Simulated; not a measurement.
# Electrostatic potential of five layers of 2H-MoSe₂

Five layers of 2H-MoSe₂ between vacuum on both sides (PBE-D3(BJ), 18 × 18 k-points in the plane). The curve is the electrostatic potential energy of an electron, averaged over planes parallel to the surface; zero is the valence edge.

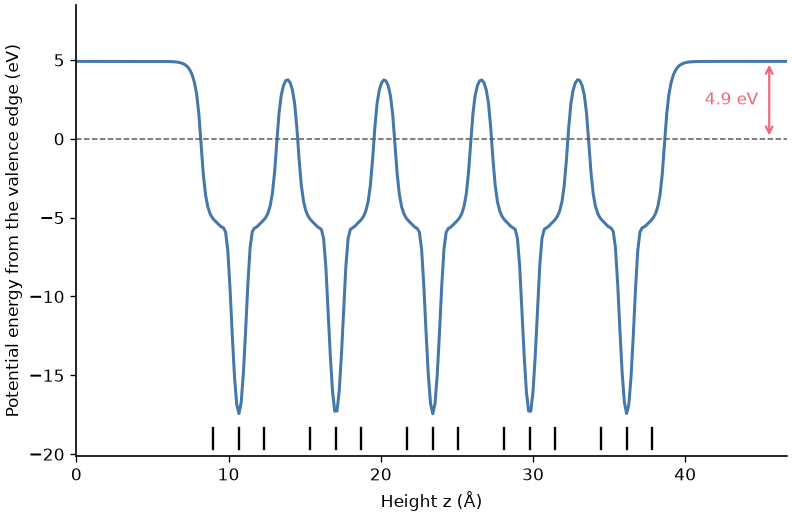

Away from the layers the potential is flat, and its height above the valence edge is the ionisation energy: 4.9 eV on both faces. The ticks at the foot mark the 15 atomic layers, 28.8 Å from the first to the last. Near the atoms the curve depends on how their cores are smoothed; only its flat parts count here. PBE puts the valence edge too high as a rule, so measured ionisation energies tend to be larger.

Values given without a source come from calculations.

The run (SCF, bands and DOS, PBE-D3(BJ), MoSe2, 15 atoms, k-mesh 18×18×1, cutoff 420 eV) took 4 min on 4 threads of Arm Neoverse V1, shared host.
